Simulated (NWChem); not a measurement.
**SiH4O3 (charge −1): single-point calculation (part 1 of 3)**

SiH4O3, charge −1, multiplicity 2, computed with HF/3-21G, UHF (NWChem 7.3.0).

The geometry is that of the parent species in another charge or spin state. The geometry comes from this level: PBE0-D4/def2-TZVP.

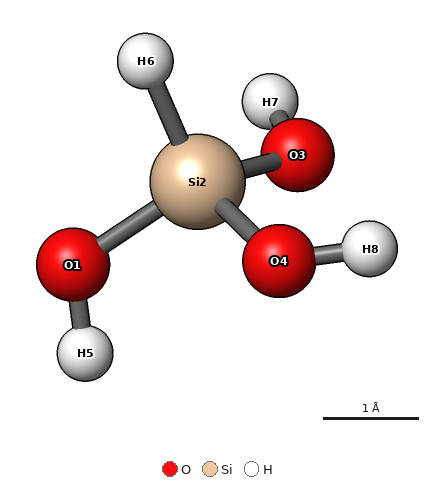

The structure as given in the input (ball-and-stick view, seen at a tilt; atoms are numbered from 1 in the order of the input). Bond lengths as drawn: H–O 0.96 Å, H–Si 1.48 Å and O–Si 1.63 to 1.64 Å.

Input file:
```
start h4o3si
memory total 2200 mb
charge -1

geometry units bohr noautosym nocenter noautoz
   O   0.10941514  3.05908865 -0.42518838
   Si -0.32427700  0.15609138  0.50871427
   O   2.20965676 -1.62724317  0.37133118
   O  -2.36366944 -1.20885780 -1.36305945
   H   0.33410358  3.34443730 -2.20058607
   H  -1.21471595  0.39570865  3.14072482
   H   3.58084203 -1.23777061  1.48683651
   H  -2.15750032 -2.98897981 -1.62459755
end

basis spherical bse
   * library 3-21G
end

scf
   doublet
   uhf
   thresh 1e-08
   maxiter 80
   print medium
end

task scf
```

Run on 1 thread of Intel Xeon @ 2.50GHz (Skylake/Cascade Lake), 16 GiB of memory available, shared host.

Launch command:
```bash
nwchem h4o3si.nw > h4o3si.out
```

Log:
```
Northwest Computational Chemistry Package (NWChem) 7.3.0
             --------------------------------------------------------

           Job information
           ---------------

    nwchem branch   = 7.3.0
    use scalapack   = T
    input           = h4o3si.nw
    prefix          = h4o3si.
    data base       = ./h4o3si.db
    status          = startup
    nproc           =        1

           Memory information
           ------------------

    heap     =     72089598 doubles =      550.0 Mbytes
    stack    =     72089595 doubles =      550.0 Mbytes
    global   =    144179200 doubles =     1100.0 Mbytes (distinct from heap & stack)
    total    =    288358393 doubles =     2200.0 Mbytes
    verify   = yes
    hardfail = no

           Directory information
           ---------------------

  0 permanent = .
  0 scratch   = .

                                NWChem Input Module
                                -------------------

                             Geometry "geometry" -> ""
                             -------------------------

 Output coordinates in a.u. (scale by  1.000000000 to convert to a.u.)

  No.       Tag          Charge          X              Y              Z
 ---- ---------------- ---------- -------------- -------------- --------------
    1 O                    8.0000     0.10941514     3.05908865    -0.42518838
    2 Si                  14.0000    -0.32427700     0.15609138     0.50871427
    3 O                    8.0000     2.20965676    -1.62724317     0.37133118
    4 O                    8.0000    -2.36366944    -1.20885780    -1.36305945
    5 H                    1.0000     0.33410358     3.34443730    -2.20058607
    6 H                    1.0000    -1.21471595     0.39570865     3.14072482
    7 H                    1.0000     3.58084203    -1.23777061     1.48683651
    8 H                    1.0000    -2.15750032    -2.98897981    -1.62459755

      Atomic Mass
      -----------

      O                 15.994910
      Si                27.976930
      H                  1.007825

 Effective nuclear repulsion energy (a.u.)     189.2501224520

            Nuclear Dipole moment (a.u.)
            ----------------------------
        X                 Y               Z
 ---------------- ---------------- ----------------
    -4.3539289800     3.4825762900    -3.4109557100

            XYZ format geometry
            -------------------
     8
 geometry
 O                     0.05790000     1.61880012    -0.22500002
 Si                   -0.17160001     0.08260001     0.26920002
 O                     1.16930009    -0.86110006     0.19650001
 O                    -1.25080009    -0.63970005    -0.72130005
 H                     0.17680001     1.76980013    -1.16450008
 H                    -0.64280004     0.20940001     1.66200012
 H                     1.89490013    -0.65500005     0.78680005
 H                    -1.14170008    -1.58170011    -0.85970006

 ==============================================================================
                                internuclear distances
 ------------------------------------------------------------------------------
       center one      |      center two      | atomic units |       a.u.
 ------------------------------------------------------------------------------
    2 Si               |   1 O                |     3.08020  |     3.08020
    3 O                |   2 Si               |     3.10161  |     3.10161
    4 O                |   2 Si               |     3.08638  |     3.08638
    5 H                |   1 O                |     1.81217  |     1.81217
    6 H                |   2 Si               |     2.78887  |     2.78887
    7 H                |   3 O                |     1.81002  |     1.81002
    8 H                |   4 O                |     1.81101  |     1.81101
 ------------------------------------------------------------------------------
                         number of included internuclear distances:          7
 ==============================================================================

 ==============================================================================
                                 internuclear angles
 ------------------------------------------------------------------------------
        center 1       |       center 2       |       center 3       |  degrees
 ------------------------------------------------------------------------------
    2 Si               |   1 O                |   5 H                |   117.57
    1 O                |   2 Si               |   3 O                |   114.42
    1 O                |   2 Si               |   4 O                |   109.02
    1 O                |   2 Si               |   6 H                |   104.48
    3 O                |   2 Si               |   4 O                |   104.99
    3 O                |   2 Si               |   6 H                |   110.61
    4 O                |   2 Si               |   6 H                |   113.54
    2 Si               |   3 O                |   7 H                |   117.90
    2 Si               |   4 O                |   8 H                |   116.56
 ------------------------------------------------------------------------------
                            number of included internuclear angles:          9
 ==============================================================================

 Summary of "ao basis" -> "" (spherical)
 ------------------------------------------------------------------------------
       Tag                 Description            Shells   Functions and Types
 ---------------- ------------------------------  ------  ---------------------
 *                           3-21G                    on all atoms

                      Basis "ao basis" -> "ao basis" (spherical)
                      -----
  [basis functions not shown]

 Summary of "ao basis" -> "ao basis" (spherical)
 ------------------------------------------------------------------------------
       Tag                 Description            Shells   Functions and Types
 ---------------- ------------------------------  ------  ---------------------
 O                           3-21G                   5        9   3s2p
 Si                          3-21G                   7       13   4s3p
 H                           3-21G                   2        2   2s

                                 NWChem SCF Module
                                 -----------------

  ao basis        = "ao basis"
  functions       =    48
  atoms           =     8
  alpha electrons =    22
  beta  electrons =    21
  charge          =  -1.00
  wavefunction    = UHF
  input vectors   = atomic
  output vectors  = ./h4o3si.movecs
  use symmetry    = F
  symmetry adapt  = F

 Summary of "ao basis" -> "ao basis" (spherical)
 ------------------------------------------------------------------------------
       Tag                 Description            Shells   Functions and Types
 ---------------- ------------------------------  ------  ---------------------
 O                           3-21G                   5        9   3s2p
 Si                          3-21G                   7       13   4s3p
 H                           3-21G                   2        2   2s

 Forming initial guess at       0.0s

      Superposition of Atomic Density Guess
      -------------------------------------

 Sum of atomic energies:        -512.42408434

 Renormalizing density from      42.00 to     43

      Non-variational initial energy
      ------------------------------

 Total energy =    -521.061957
 1-e energy   =   -1110.995722
 2-e energy   =     400.683643
 HOMO         =       0.371547
 LUMO         =       0.404700

 Starting SCF solution at       0.2s

 ----------------------------------------------
         Quadratically convergent UHF

 Convergence threshold     :          1.000E-08
 Maximum no. of iterations :           80
 Integral*density screening:          1.000E-10
 ----------------------------------------------

              iter       energy          gnorm     gmax       time
             ----- ------------------- --------- --------- --------
                 1     -512.9267489694  6.94D-01  1.50D-01      0.3
                 2     -512.9863341612  1.77D-01  3.16D-02      0.5
  ga_iter_lsolve: convergence stagnant ... aborting solve

 Disabled NR: increased maxiter to  90

                 3     -512.9902144730  8.59D-02  1.52D-02      1.3
                 4     -512.9919230695  5.21D-02  1.23D-02      1.6
                 5     -512.9932385508  6.79D-02  1.11D-02      1.9
                 6     -512.9947083691  7.18D-02  1.39D-02      2.2
                 7     -512.9960448343  4.45D-02  7.95D-03      2.6
                 8     -512.9966185626  2.36D-02  3.40D-03      3.0
                 9     -512.9967364803  1.11D-02  2.04D-03      3.2
                10     -512.9967781117  8.09D-03  1.52D-03      3.5
                11     -512.9967993372  5.75D-03  1.18D-03      3.9
                12     -512.9968139218  5.24D-03  8.23D-04      4.2
                13     -512.9968270773  4.38D-03  8.12D-04      4.6
                14     -512.9968323246  1.91D-03  2.52D-04      4.9
                15     -512.9968329190  8.76D-04  1.28D-04      5.0
                16     -512.9968331966  4.92D-04  8.71D-05      5.3
                17     -512.9968332701  3.44D-04  6.96D-05      5.7
                18     -512.9968333025  2.46D-04  4.52D-05      6.0
                19     -512.9968333281  1.42D-04  2.37D-05      6.3
                20     -512.9968333327  7.71D-05  1.31D-05      6.6
                21     -512.9968333341  4.32D-05  5.92D-06      7.0
                22     -512.9968333346  2.56D-05  5.19D-06      7.4
                23     -512.9968333348  2.00D-05  2.99D-06      7.7
                24     -512.9968333350  1.73D-05  2.86D-06      8.0
                25     -512.9968333351  1.29D-05  1.51D-06      8.3
                26     -512.9968333351  8.00D-06  1.25D-06      8.7
                27     -512.9968333351  4.55D-06  6.99D-07      9.0
                28     -512.9968333351  1.50D-06  2.73D-07      9.2
                29     -512.9968333351  1.00D-06  1.71D-07      9.6
                30     -512.9968333352  5.67D-07  9.73D-08      9.9
                31     -512.9968333352  2.93D-07  6.71D-08     10.3
                32     -512.9968333351  1.69D-07  3.16D-08     10.6
                33     -512.9968333352  1.51D-07  2.84D-08     11.0
                34     -512.9968333351  9.64D-08  1.56D-08     11.3
                35     -512.9968333351  4.07D-08  6.46D-09     11.7
                36     -512.9968333351  3.03D-08  4.41D-09     12.0
                37     -512.9968333351  1.87D-08  3.61D-09     12.3
                38     -512.9968333351  1.09D-08  2.60D-09     12.6
                39     -512.9968333351  1.00D-08  1.36D-09     13.0
                40     -512.9968333351  7.38D-09  1.20D-09     13.3

       Final UHF  results
       ------------------

         Total SCF energy =   -512.996833335148
      One electron energy =  -1097.422012374114
      Two electron energy =    395.175056586951
 Nuclear repulsion energy =    189.250122452014

                       Sz =      0.5000
                 Sz(Sz+1) =      0.7500
                      S^2 =      0.7553

        Time for solution =     13.2s

          Final alpha eigenvalues
          -----------------------

              1
    1  -68.1452
    2  -20.2434
    3  -20.2163
    4  -20.1582
    5   -5.9367
    6   -4.0333
    7   -4.0330
    8   -4.0328
    9   -1.1548
   10   -1.1169
   11   -1.0764
   12   -0.5569
   13   -0.4765
   14   -0.4468
   15   -0.3775
   16   -0.3307
   17   -0.3262
   18   -0.2964
   19   -0.2925
   20   -0.2488
   21   -0.2229
   22    0.1893
   23    0.4162
   24    0.4287
   25    0.5092
   26    0.5243
   27    0.5397
   28    0.6019
   29    0.6632
   30    0.8206
   31    0.8589
   32    0.8844

          Final beta eigenvalues
          ----------------------
```

Cost: the NWChem run behind this (8 atoms in its input) took 14 s of wall time on one thread of Intel Xeon Platinum 8259CL (Skylake/Cascade Lake). The machine was shared with other jobs, which can slow a run.
